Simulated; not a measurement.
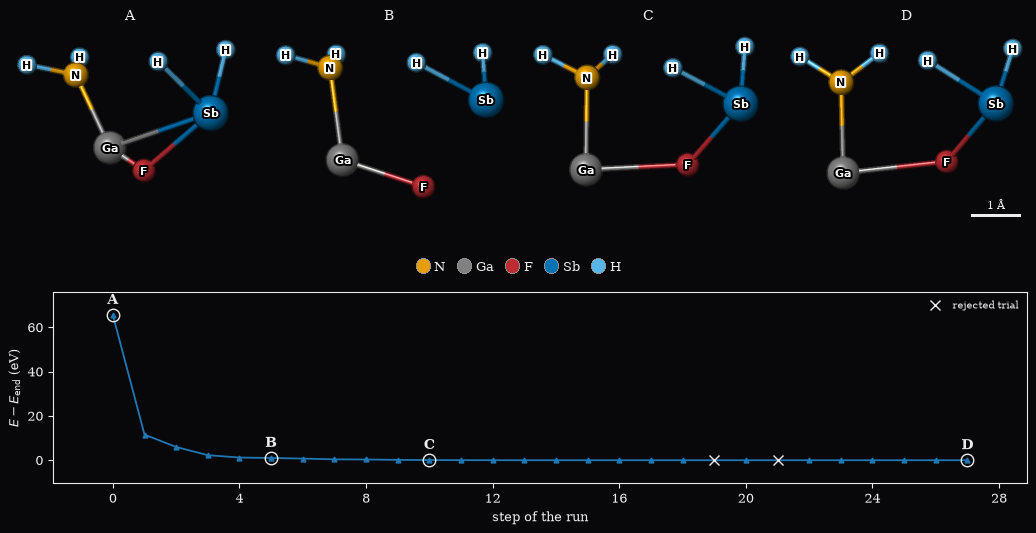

Frames of a relaxation of GaSbNH$_{4}$F, marked on the history of the run. A ball-and-stick model, seen from a free direction.

The run was meant to prepare an end point of a later path (torsion) calculation, from a guessed geometry; whether the relaxed structure still is that end point isn't judged here.

These are results of an electronic-structure code, RKS r2SCAN-D4/def2-SVP, not measurements. Set-up: no spin polarisation; force threshold 0.015 eV/Å; at most 40 steps.

Describe the path.

Answer. Over 25 accepted moves (27 points after the start) the energy falls by 65.581 eV. The largest force component goes from 320 to 0.013 eV/Å. The line search rejected the trial steps at points 19, 21 of the run, counted from 0. The forces were under the threshold at step 17 (counted from 0), but the run went on from there. The Ga atom moves most after the best rigid fit: 1.06 Å. By element the largest moves are Ga 1.06 Å, H 0.99 Å, F 0.57 Å, N 0.29 Å, Sb 0.27 Å. Among the contacts that change: F–Ga 0.931 → 2.228 Å, Ga–Sb 2.694 → 3.911 Å, Ga–N 1.689 → 1.883 Å, F–Sb 2.163 → 2.010 Å. Among the angles between lasting bonds that change: N–Ga–F 146.5° → 85.3°, Ga–F–Sb 115.2° → 134.6°, Ga–N–H 114.3° → 125.0°. Among other motions, groups turn about F–Sb by about 45°, F–Ga by about 40°. From step 0 to 5: the Ga atom moves most (0.62 Å), energy −64.565 eV. From step 5 to 10: F and H atoms move most (0.49 Å), energy −0.943 eV. From step 10 to 27: an H atom moves most (0.58 Å), energy −0.074 eV.

The r2SCAN-D4/def2-SVP relaxation behind this (8 atoms in its input) took 71 s on 2 threads of Intel Xeon Platinum 8488C (Sapphire Rapids), with a peak memory of 0.19 GiB. The command was `dft run input.yaml --threads 2 --pin off --max-ram 3072MiB --backend cpu --events-out ev --progress --plain --runs-dir out`. The host was shared, and the program was a development build.
